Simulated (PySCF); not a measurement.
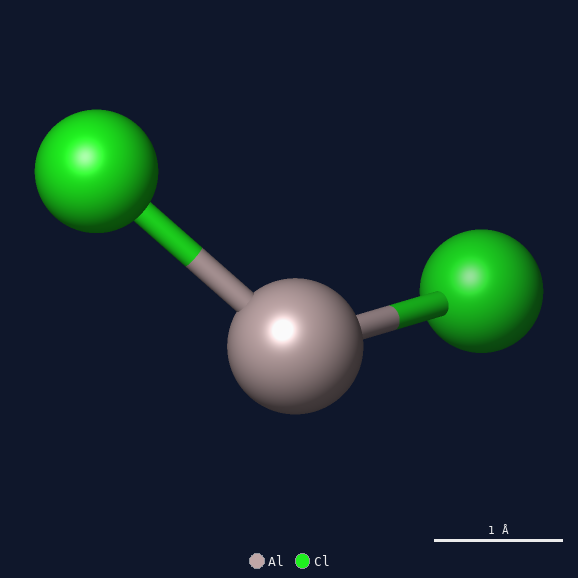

Rendered structure (ball-and-stick style). Every bond is drawn as one stick, whatever its order.

Charge 0, doublet. The geometry was computed by an optimisation with PBE0/def2-TZVP.

**Which formula does it have?**

AlCl2, 3 atoms: 1 aluminium and 2 chlorine.

**Write the SMILES.**

[Cl][Al][Cl]

**Count the bonded pairs by element.**

2 Al–Cl.

More results for the same structure follow; atom numbers are the same in all pictures, views and colours differ.

## Shape

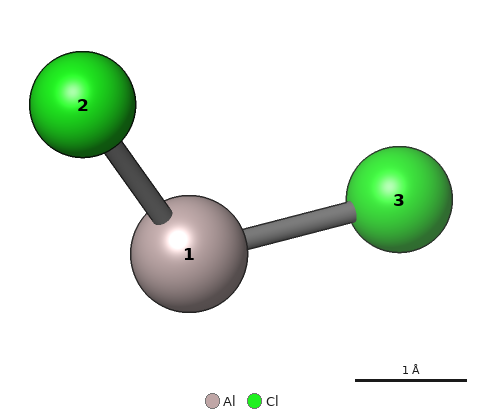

Atoms carry their numbers in the input.

Give these bond angles: Cl2–Al1–Cl3.

```
      angle  degrees
Cl2–Al1–Cl3    119.0
```

## Spin distribution

The questions are on Mulliken spin populations. Properties computed with UKS-based PBE0, Al def2-TZVP, Cl def2-TZVP; non-relativistic; density fitting (PySCF 2.14.0).

List the Mulliken spin populations.

```json
{"atom": "Al1", "value (e)": "0.85"}
{"atom": "Cl2", "value (e)": "0.07"}
{"atom": "Cl3", "value (e)": "0.07"}
```

## Vibrations

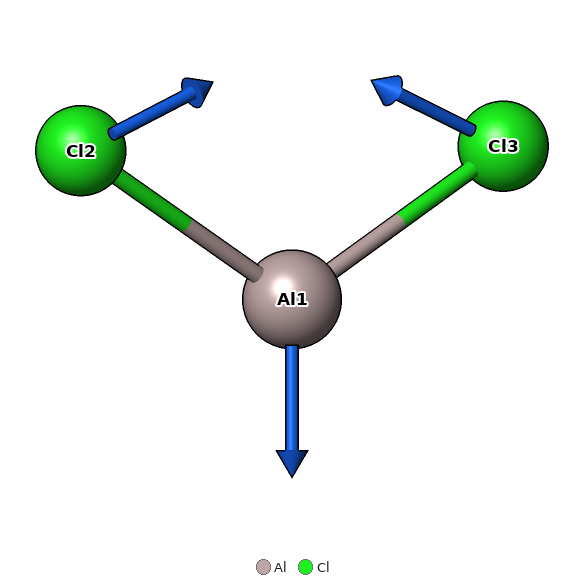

The arrows show one normal mode. Harmonic vibrations computed with UKS-based PBE0, Al def2-TZVP, Cl def2-TZVP; non-relativistic; density fitting (PySCF 2.14.0) at a stationary point of the same level.

**What kind of motion is it?**

Mostly Cl–Al–Cl bending.

**At what wavenumber does it lie?**

146 cm⁻¹, symmetry a1 in C2v, infrared intensity 7.4 km/mol; it is mode 1 of 3 counted from the lowest.

## Dipole moment

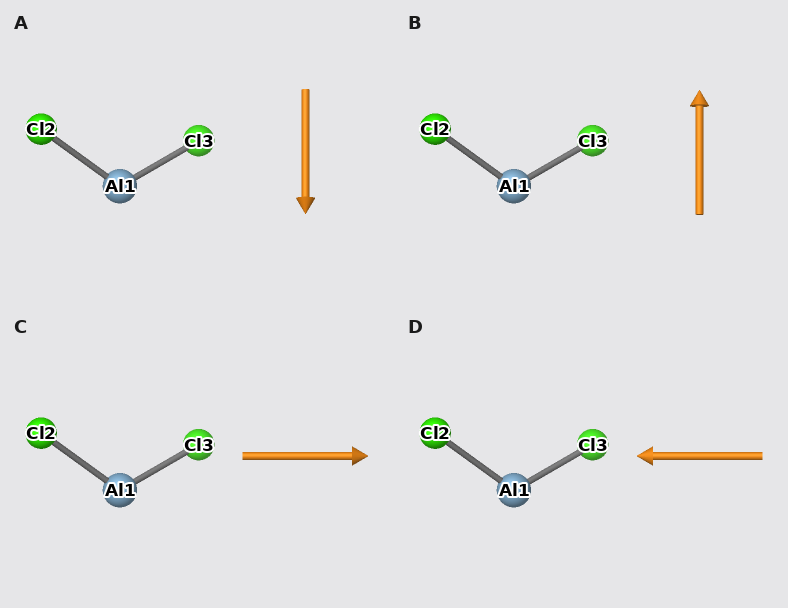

The same molecule four times, each with an arrow. Level of theory: UKS-based PBE0, Al def2-TZVP, Cl def2-TZVP; non-relativistic; density fitting (PySCF 2.14.0).

**Which arrow points along the dipole moment, from the negative to the positive end?**

A. The dipole moment is 1.45 D; it points from the side of Cl2, Cl3 to the side of Al1 (the outermost atoms at the two ends).

Mulliken values depend strongly on the basis set.

Cost: the PySCF run behind this (3 atoms in its input) took 45 s of wall time on 4 threads of Intel Xeon Platinum 8259CL (Skylake/Cascade Lake). The host was shared with other jobs, which can slow a run.
